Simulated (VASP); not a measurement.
Molecular dynamics of O (part 1 of 5)

The run: molecular dynamics of O (disordered cell, 16 atoms in the cell). Method and program: Kohn-Sham DFT of a periodic cell, LDA, VASP PAW LDA potentials, recommended, spin-polarised (VASP 6.6.1).

It belongs to a series of runs on one base structure; here: dynamics from the start.

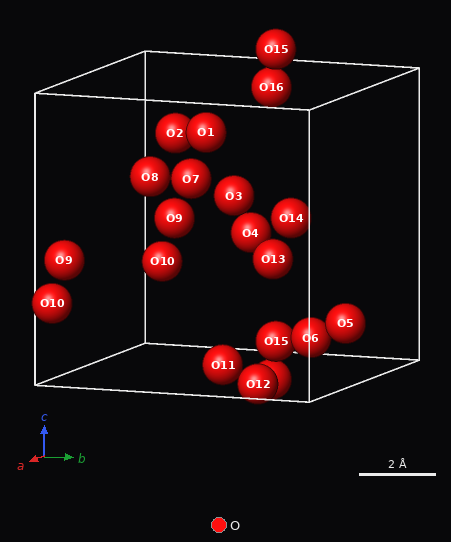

*The structure as given in the input (spheres-only view of the cell of the calculation, seen slightly off an axis; atoms are numbered from 1 in the order of the input). An atom can appear more than once, as a periodic image.*

### INCAR
```
PREC     = Accurate       # precision mode
ENCUT    = 520            # plane-wave cutoff, eV
EDIFF    = 1E-5           # SCF threshold, eV
ISMEAR   = -1             # smearing method
SIGMA    = 0.02           # smearing width, eV
LREAL    = Auto         
LASPH    = True           # aspherical terms in the spheres
NELM     = 150            # most SCF steps
ALGO     = Fast           # electronic algorithm
ISIF     = 2              # what is computed and relaxed
LWAVE    = False          # write WAVECAR
LCHARG   = False          # write CHGCAR
ISPIN    = 2              # spin polarisation
MAGMOM   = 0.54 0.55 0.55 0.55 0.54 0.54 0.54 0.54 0.55 0.55 0.55 0.55 0.54 0.55 0.55 0.55 # initial moments
LORBIT   = 11             # projections on sites
NBANDS   = 66             # bands
IBRION   = 0              # ionic algorithm
NSW      = 40             # ionic steps
POTIM    = 1.5            # step
TEBEG    = 700.0        
TEEND    = 700.0        
ISYM     = 0            
NELMIN   = 4            
RANDOM_SEED= 787802 0 0   
MDALGO   = 3            
LANGEVIN_GAMMA= 20
```

### KPOINTS
```
Automatic mesh
0
Gamma
  1 1 1
```

### POSCAR
```
O
1.0
    7.8772940000      0.0000000000      0.0000000000
    0.0000000000      7.8772940000      0.0000000000
    0.0000000000      0.0000000000      7.8772940000
O
16
Direct
    0.5028506200      0.4246910500      0.8184171700
    0.4394592200      0.2871270100      0.7990896800
    0.1856943300      0.3992851300      0.5549612300
    0.1210782400      0.4351494000      0.4211899200
    0.5437180600      0.9489618000      0.2008158200
    0.5154293200      0.8119885700      0.1407191900
    0.8555154500      0.5116206500      0.7161014500
    0.8491109000      0.3595873500      0.7135124300
   -0.0307770300      0.0951306700      0.4291151700
   -0.0097999000      0.0585462900      0.2822103800
    0.8413494600      0.6204910400      0.0832749700
    0.8712069300      0.7603320500      0.0299188600
    0.7744002600      0.7766772500      0.4442729000
    0.7333553100      0.8266232000      0.5818739900
    0.2121033800      0.5618374600      0.0699059900
    0.1618415500      0.5256107900     -0.0695726700
```

Run as:
```bash
cat potpaw_LDA.64/O/POTCAR > POTCAR
mpirun -np 1 vasp_gam > vasp.out
```

### OSZICAR
```
N       E                     dE             d eps       ncg     rms          rms(c)
DAV:   1     0.939954479895E+03    0.93995E+03   -0.50504E+04   280   0.129E+03
DAV:   2     0.274161042636E+02   -0.91254E+03   -0.87151E+03   366   0.314E+02
DAV:   3    -0.814654651514E+02   -0.10888E+03   -0.10473E+03   310   0.114E+02
DAV:   4    -0.836856470243E+02   -0.22202E+01   -0.22153E+01   312   0.178E+01
DAV:   5    -0.837454146834E+02   -0.59768E-01   -0.59747E-01   344   0.263E+00    0.228E+01
RMM:   6    -0.833851731942E+02    0.36024E+00   -0.84557E+00   264   0.110E+01    0.979E+00
RMM:   7    -0.842187312662E+02   -0.83356E+00   -0.15726E+00   264   0.523E+00    0.440E+00
RMM:   8    -0.842215406726E+02   -0.28094E-02   -0.11412E+00   264   0.407E+00    0.136E+00
RMM:   9    -0.842547921199E+02   -0.33251E-01   -0.11715E-01   266   0.140E+00    0.682E-01
RMM:  10    -0.842568212255E+02   -0.20291E-02   -0.26908E-02   264   0.633E-01    0.241E-01
RMM:  11    -0.842586294827E+02   -0.18083E-02   -0.46390E-03   278   0.264E-01    0.935E-02
RMM:  12    -0.842588321051E+02   -0.20262E-03   -0.10384E-03   265   0.119E-01    0.519E-02
RMM:  13    -0.842590030891E+02   -0.17098E-03   -0.36634E-04   264   0.735E-02    0.205E-02
RMM:  14    -0.842590453093E+02   -0.42220E-04   -0.71960E-05   245   0.303E-02    0.109E-02
RMM:  15    -0.842590788205E+02   -0.33511E-04   -0.16451E-05   174   0.150E-02    0.614E-03
RMM:  16    -0.842591193439E+02   -0.40523E-04   -0.11638E-05   168   0.112E-02    0.495E-03
RMM:  17    -0.842591293607E+02   -0.10017E-04   -0.42972E-06   167   0.649E-03    0.243E-03
RMM:  18    -0.842591310961E+02   -0.17354E-05   -0.21538E-06   153   0.489E-03
      1 T=   719. E= -.82773130E+02 F= -.84259131E+02 E0= -.84259131E+02  EK= 0.14860E+01 SP= 0.00E+00 SK= 0.00E+00 mag=     16.000
       N       E                     dE             d eps       ncg     rms          rms(c)
DAV:   1    -0.842764698319E+02   -0.17340E-01   -0.22867E+01   304   0.212E+01    0.167E+00
RMM:   2    -0.843219590615E+02   -0.45489E-01   -0.50669E-01   264   0.312E+00    0.782E-01
RMM:   3    -0.843298052649E+02   -0.78462E-02   -0.55596E-02   268   0.100E+00    0.349E-01
RMM:   4    -0.843304603274E+02   -0.65506E-03   -0.13804E-02   276   0.428E-01    0.216E-01
RMM:   5    -0.843305228123E+02   -0.62485E-04   -0.23613E-03   284   0.188E-01    0.128E-01
RMM:   6    -0.843305485340E+02   -0.25722E-04   -0.47033E-04   281   0.853E-02    0.538E-02
RMM:   7    -0.843305405619E+02    0.79721E-05   -0.12252E-04   264   0.456E-02    0.184E-02
RMM:   8    -0.843305457360E+02   -0.51741E-05   -0.25028E-05   185   0.204E-02
      2 T=   751. E= -.82777010E+02 F= -.84330546E+02 E0= -.84330546E+02  EK= 0.15535E+01 SP= 0.00E+00 SK= 0.00E+00 mag=     16.000
       N       E                     dE             d eps       ncg     rms          rms(c)
DAV:   1    -0.842470009386E+02    0.83540E-01   -0.10936E+00   304   0.675E+00    0.513E-01
RMM:   2    -0.842617827918E+02   -0.14782E-01   -0.15963E-01   264   0.171E+00    0.232E-01
RMM:   3    -0.842627130461E+02   -0.93025E-03   -0.11298E-02   265   0.493E-01    0.110E-01
RMM:   4    -0.842628913053E+02   -0.17826E-03   -0.24963E-03   278   0.190E-01    0.805E-02
RMM:   5    -0.842629127473E+02   -0.21442E-04   -0.47946E-04   283   0.836E-02    0.530E-02
RMM:   6    -0.842629069180E+02    0.58292E-05   -0.95717E-05   256   0.396E-02
      3 T=   745. E= -.82722880E+02 F= -.84262907E+02 E0= -.84262907E+02  EK= 0.15400E+01 SP= 0.00E+00 SK= 0.00E+00 mag=     16.000
       N       E                     dE             d eps       ncg     rms          rms(c)
DAV:   1    -0.841003644408E+02    0.16255E+00   -0.15844E+00   296   0.719E+00    0.585E-01
RMM:   2    -0.841159725171E+02   -0.15608E-01   -0.17158E-01   264   0.178E+00    0.259E-01
RMM:   3    -0.841169248411E+02   -0.95232E-03   -0.11970E-02   264   0.513E-01    0.128E-01
RMM:   4    -0.841171029961E+02   -0.17816E-03   -0.25784E-03   276   0.201E-01    0.853E-02
RMM:   5    -0.841171191409E+02   -0.16145E-04   -0.47239E-04   278   0.860E-02    0.559E-02
RMM:   6    -0.841171177134E+02    0.14276E-05   -0.98319E-05   251   0.403E-02
      4 T=   724. E= -.82619869E+02 F= -.84117118E+02 E0= -.84117118E+02  EK= 0.14972E+01 SP= 0.00E+00 SK= 0.00E+00 mag=     16.000
       N       E                     dE             d eps       ncg     rms          rms(c)
DAV:   1    -0.839672388107E+02    0.14988E+00   -0.13246E+00   304   0.658E+00    0.489E-01
RMM:   2    -0.839791957214E+02   -0.11957E-01   -0.12901E-01   264   0.156E+00    0.238E-01
RMM:   3    -0.839798213850E+02   -0.62566E-03   -0.87006E-03   265   0.444E-01    0.118E-01
RMM:   4    -0.839799296828E+02   -0.10830E-03   -0.17840E-03   273   0.173E-01    0.796E-02
RMM:   5    -0.839799485969E+02   -0.18914E-04   -0.40660E-04   275   0.775E-02    0.533E-02
RMM:   6    -0.839799464393E+02    0.21576E-05   -0.79574E-05   249   0.370E-02
      5 T=   640. E= -.82656191E+02 F= -.83979946E+02 E0= -.83979946E+02  EK= 0.13238E+01 SP= 0.00E+00 SK= 0.00E+00 mag=     16.000
       N       E                     dE             d eps       ncg     rms          rms(c)
DAV:   1    -0.839160554158E+02    0.63893E-01   -0.16172E+00   304   0.671E+00    0.499E-01
RMM:   2    -0.839268096241E+02   -0.10754E-01   -0.11508E-01   264   0.147E+00    0.226E-01
RMM:   3    -0.839276393744E+02   -0.82975E-03   -0.79172E-03   265   0.419E-01    0.114E-01
RMM:   4    -0.839277540661E+02   -0.11469E-03   -0.16138E-03   275   0.161E-01    0.730E-02
RMM:   5    -0.839277835603E+02   -0.29494E-04   -0.33467E-04   275   0.714E-02    0.455E-02
RMM:   6    -0.839277927432E+02   -0.91829E-05   -0.74597E-05   244   0.337E-02
      6 T=   574. E= -.82741426E+02 F= -.83927793E+02 E0= -.83927793E+02  EK= 0.11864E+01 SP= 0.00E+00 SK= 0.00E+00 mag=     16.000
       N       E                     dE             d eps       ncg     rms          rms(c)
DAV:   1    -0.839601134956E+02   -0.32330E-01   -0.18378E+00   304   0.710E+00    0.559E-01
RMM:   2    -0.839722208335E+02   -0.12107E-01   -0.12878E-01   264   0.155E+00    0.291E-01
RMM:   3    -0.839730029531E+02   -0.78212E-03   -0.98927E-03   266   0.450E-01    0.137E-01
RMM:   4    -0.839731615991E+02   -0.15865E-03   -0.22104E-03   278   0.177E-01    0.975E-02
RMM:   5    -0.839731870060E+02   -0.25407E-04   -0.51881E-04   284   0.832E-02    0.678E-02
RMM:   6    -0.839731743610E+02    0.12645E-04   -0.99972E-05   256   0.398E-02    0.254E-02
RMM:   7    -0.839731771511E+02   -0.27901E-05   -0.39577E-05   209   0.237E-02
      7 T=   597. E= -.82739329E+02 F= -.83973177E+02 E0= -.83973177E+02  EK= 0.12338E+01 SP= 0.00E+00 SK= 0.00E+00 mag=     16.000
       N       E                     dE             d eps       ncg     rms          rms(c)
DAV:   1    -0.840834100110E+02   -0.11024E+00   -0.22015E+00   304   0.786E+00    0.598E-01
RMM:   2    -0.840995097606E+02   -0.16100E-01   -0.17178E-01   264   0.177E+00    0.276E-01
RMM:   3    -0.841008364461E+02   -0.13267E-02   -0.13854E-02   265   0.533E-01    0.141E-01
RMM:   4    -0.841010130336E+02   -0.17659E-03   -0.29619E-03   278   0.210E-01    0.979E-02
RMM:   5    -0.841010223287E+02   -0.92951E-05   -0.61756E-04   280   0.943E-02    0.651E-02
RMM:   6    -0.841010083684E+02    0.13960E-04   -0.12306E-04   258   0.441E-02    0.252E-02
RMM:   7    -0.841010093788E+02   -0.10104E-05   -0.47787E-05   228   0.268E-02
      8 T=   679. E= -.82697497E+02 F= -.84101009E+02 E0= -.84101009E+02  EK= 0.14035E+01 SP= 0.00E+00 SK= 0.00E+00 mag=     16.000
       N       E                     dE             d eps       ncg     rms          rms(c)
DAV:   1    -0.841982718231E+02   -0.97263E-01   -0.14276E+00   304   0.713E+00    0.541E-01
RMM:   2    -0.842137474937E+02   -0.15476E-01   -0.16689E-01   264   0.176E+00    0.277E-01
RMM:   3    -0.842146734327E+02   -0.92594E-03   -0.12564E-02   264   0.511E-01    0.142E-01
RMM:   4    -0.842148467494E+02   -0.17332E-03   -0.28831E-03   278   0.202E-01    0.108E-01
RMM:   5    -0.842148571157E+02   -0.10366E-04   -0.58738E-04   284   0.895E-02    0.748E-02
RMM:   6    -0.842148257249E+02    0.31391E-04   -0.13032E-04   266   0.472E-02    0.237E-02
RMM:   7    -0.842148297487E+02   -0.40238E-05   -0.51623E-05   232   0.277E-02
      9 T=   748. E= -.82667537E+02 F= -.84214830E+02 E0= -.84214830E+02  EK= 0.15473E+01 SP= 0.00E+00 SK= 0.00E+00 mag=     16.000
       N       E                     dE             d eps       ncg     rms          rms(c)
DAV:   1    -0.842294975283E+02   -0.14672E-01   -0.16768E+00   304   0.767E+00    0.554E-01
RMM:   2    -0.842460899172E+02   -0.16592E-01   -0.17456E-01   264   0.180E+00    0.271E-01
RMM:   3    -0.842472045758E+02   -0.11147E-02   -0.12331E-02   264   0.515E-01    0.143E-01
RMM:   4    -0.842473339343E+02   -0.12936E-03   -0.24972E-03   276   0.196E-01    0.103E-01
RMM:   5    -0.842473315085E+02    0.24258E-05   -0.51994E-04   274   0.895E-02    0.624E-02
RMM:   6    -0.842473244392E+02    0.70693E-05   -0.12669E-04   265   0.468E-02    0.197E-02
RMM:   7    -0.842473263214E+02   -0.18821E-05   -0.38344E-05   209   0.246E-02
     10 T=   769. E= -.82656529E+02 F= -.84247326E+02 E0= -.84247326E+02  EK= 0.15908E+01 SP= 0.00E+00 SK= 0.00E+00 mag=     16.000
       N       E                     dE             d eps       ncg     rms          rms(c)
DAV:   1    -0.841696836287E+02    0.77641E-01   -0.14211E+00   304   0.717E+00    0.538E-01
RMM:   2    -0.841859038349E+02   -0.16220E-01   -0.17516E-01   264   0.177E+00    0.282E-01
RMM:   3    -0.841867375783E+02   -0.83374E-03   -0.12582E-02   264   0.512E-01    0.149E-01
RMM:   4    -0.841868288373E+02   -0.91259E-04   -0.26585E-03   273   0.202E-01    0.110E-01
RMM:   5    -0.841868263975E+02    0.24398E-05   -0.58407E-04   277   0.935E-02    0.721E-02
RMM:   6    -0.841868024341E+02    0.23963E-04   -0.15083E-04   260   0.504E-02    0.252E-02
RMM:   7    -0.841868036803E+02   -0.12462E-05   -0.46026E-05   231   0.270E-02
     11 T=   728. E= -.82680436E+02 F= -.84186804E+02 E0= -.84186804E+02  EK= 0.15064E+01 SP= 0.00E+00 SK= 0.00E+00 mag=     16.000
       N       E                     dE             d eps       ncg     rms          rms(c)
DAV:   1    -0.840866121706E+02    0.10019E+00   -0.18497E+00   304   0.741E+00    0.514E-01
RMM:   2    -0.841003326256E+02   -0.13720E-01   -0.14622E-01   264   0.167E+00    0.254E-01
RMM:   3    -0.841013035391E+02   -0.97091E-03   -0.10537E-02   265   0.486E-01    0.137E-01
RMM:   4    -0.841014090356E+02   -0.10550E-03   -0.24499E-03   279   0.193E-01    0.909E-02
RMM:   5    -0.841014136795E+02   -0.46438E-05   -0.40806E-04   272   0.837E-02    0.548E-02
RMM:   6    -0.841014158027E+02   -0.21232E-05   -0.10415E-04   254   0.418E-02    0.217E-02
RMM:   7    -0.841014156516E+02    0.15111E-06   -0.30451E-05   193   0.225E-02
     12 T=   719. E= -.82615153E+02 F= -.84101416E+02 E0= -.84101416E+02  EK= 0.14863E+01 SP= 0.00E+00 SK= 0.00E+00 mag=     16.000
       N       E                     dE             d eps       ncg     rms          rms(c)
DAV:   1    -0.840521871184E+02    0.49229E-01   -0.19731E+00   304   0.749E+00    0.587E-01
RMM:   2    -0.840648626547E+02   -0.12676E-01   -0.14383E-01   264   0.168E+00    0.284E-01
RMM:   3    -0.840658008365E+02   -0.93818E-03   -0.10804E-02   264   0.499E-01    0.144E-01
RMM:   4    -0.840659174860E+02   -0.11665E-03   -0.24482E-03   274   0.205E-01    0.967E-02
RMM:   5    -0.840659410244E+02   -0.23538E-04   -0.50617E-04   274   0.909E-02    0.589E-02
RMM:   6    -0.840659483444E+02   -0.73200E-05   -0.11077E-04   263   0.435E-02    0.250E-02
RMM:   7    -0.840659475834E+02    0.76099E-06   -0.30995E-05   189   0.231E-02
     13 T=   753. E= -.82508836E+02 F= -.84065948E+02 E0= -.84065948E+02  EK= 0.15571E+01 SP= 0.00E+00 SK= 0.00E+00 mag=     16.000
       N       E                     dE             d eps       ncg     rms          rms(c)
DAV:   1    -0.841222154457E+02   -0.56267E-01   -0.14402E+00   302   0.692E+00    0.532E-01
RMM:   2    -0.841356822009E+02   -0.13467E-01   -0.14533E-01   264   0.167E+00    0.245E-01
RMM:   3    -0.841367454840E+02   -0.10633E-02   -0.11327E-02   265   0.497E-01    0.127E-01
RMM:   4    -0.841368709207E+02   -0.12544E-03   -0.24066E-03   277   0.194E-01    0.922E-02
RMM:   5    -0.841368626379E+02    0.82828E-05   -0.42417E-04   274   0.847E-02    0.570E-02
RMM:   6    -0.841368515516E+02    0.11086E-04   -0.99625E-05   258   0.428E-02    0.192E-02
RMM:   7    -0.841368516795E+02   -0.12796E-06   -0.33910E-05   208   0.236E-02
     14 T=   747. E= -.82591446E+02 F= -.84136852E+02 E0= -.84136852E+02  EK= 0.15454E+01 SP= 0.00E+00 SK= 0.00E+00 mag=     16.000
       N       E                     dE             d eps       ncg     rms          rms(c)
DAV:   1    -0.841994425070E+02   -0.62591E-01   -0.12569E+00   310   0.679E+00    0.498E-01
RMM:   2    -0.842136670071E+02   -0.14225E-01   -0.15132E-01   264   0.168E+00    0.221E-01
RMM:   3    -0.842147259697E+02   -0.10590E-02   -0.11300E-02   264   0.495E-01    0.114E-01
RMM:   4    -0.842148810059E+02   -0.15504E-03   -0.24254E-03   279   0.191E-01    0.881E-02
RMM:   5    -0.842148741171E+02    0.68888E-05   -0.44256E-04   279   0.848E-02    0.549E-02
RMM:   6    -0.842148627893E+02    0.11328E-04   -0.10675E-04   258   0.433E-02    0.167E-02
RMM:   7    -0.842148648584E+02   -0.20691E-05   -0.31129E-05   199   0.223E-02
     15 T=   722. E= -.82721023E+02 F= -.84214865E+02 E0= -.84214865E+02  EK= 0.14938E+01 SP= 0.00E+00 SK= 0.00E+00 mag=     16.000
       N       E                     dE             d eps       ncg     rms          rms(c)
DAV:   1    -0.842159953674E+02   -0.11326E-02   -0.16466E+00   304   0.732E+00    0.549E-01
RMM:   2    -0.842318940672E+02   -0.15899E-01   -0.17053E-01   264   0.177E+00    0.240E-01
RMM:   3    -0.842330236961E+02   -0.11296E-02   -0.12512E-02   266   0.516E-01    0.120E-01
RMM:   4    -0.842331608970E+02   -0.13720E-03   -0.24607E-03   277   0.199E-01    0.807E-02
RMM:   5    -0.842331700982E+02   -0.92012E-05   -0.42669E-04   275   0.834E-02    0.457E-02
RMM:   6    -0.842331741386E+02   -0.40404E-05   -0.97119E-05   249   0.400E-02
     16 T=   673. E= -.82842299E+02 F= -.84233174E+02 E0= -.84233174E+02  EK= 0.13909E+01 SP= 0.00E+00 SK= 0.00E+00 mag=     16.000
       N       E                     dE             d eps       ncg     rms          rms(c)
DAV:   1    -0.841572068967E+02    0.75963E-01   -0.13426E+00   304   0.671E+00    0.500E-01
RMM:   2    -0.841701109110E+02   -0.12904E-01   -0.13709E-01   264   0.161E+00    0.228E-01
RMM:   3    -0.841709465891E+02   -0.83568E-03   -0.96213E-03   265   0.461E-01    0.112E-01
RMM:   4    -0.841710784193E+02   -0.13183E-03   -0.20157E-03   278   0.176E-01    0.823E-02
RMM:   5    -0.841710936679E+02   -0.15249E-04   -0.43282E-04   288   0.789E-02    0.544E-02
RMM:   6    -0.841710838840E+02    0.97839E-05   -0.81581E-05   252   0.367E-02
     17 T=   631. E= -.82865565E+02 F= -.84171084E+02 E0= -.84171084E+02  EK= 0.13055E+01 SP= 0.00E+00 SK= 0.00E+00 mag=     16.000
       N       E                     dE             d eps       ncg     rms          rms(c)
DAV:   1    -0.840648655166E+02    0.10623E+00   -0.14677E+00   272   0.687E+00    0.493E-01
RMM:   2    -0.840773127215E+02   -0.12447E-01   -0.13104E-01   264   0.160E+00    0.215E-01
RMM:   3    -0.840782171648E+02   -0.90444E-03   -0.92796E-03   264   0.461E-01    0.108E-01
RMM:   4    -0.840783833231E+02   -0.16616E-03   -0.21305E-03   284   0.178E-01    0.770E-02
RMM:   5    -0.840783958670E+02   -0.12544E-04   -0.34126E-04   274   0.755E-02    0.491E-02
RMM:   6    -0.840783962712E+02   -0.40414E-06   -0.78580E-05   250   0.364E-02
     18 T=   605. E= -.82827627E+02 F= -.84078396E+02 E0= -.84078396E+02  EK= 0.12508E+01 SP= 0.00E+00 SK= 0.00E+00 mag=     16.000
       N       E                     dE             d eps       ncg     rms          rms(c)
DAV:   1    -0.839940219715E+02    0.84374E-01   -0.13064E+00   320   0.651E+00    0.461E-01
RMM:   2    -0.840048884741E+02   -0.10867E-01   -0.11224E-01   264   0.148E+00    0.212E-01
RMM:   3    -0.840056920993E+02   -0.80363E-03   -0.79554E-03   268   0.418E-01    0.106E-01
RMM:   4    -0.840057960175E+02   -0.10392E-03   -0.15708E-03   279   0.156E-01    0.786E-02
```

The LDA dynamics run behind this (16 atoms in its input) took 11 min on one MPI rank of Intel Xeon 6975P-C (Granite Rapids). The host was shared with other jobs.
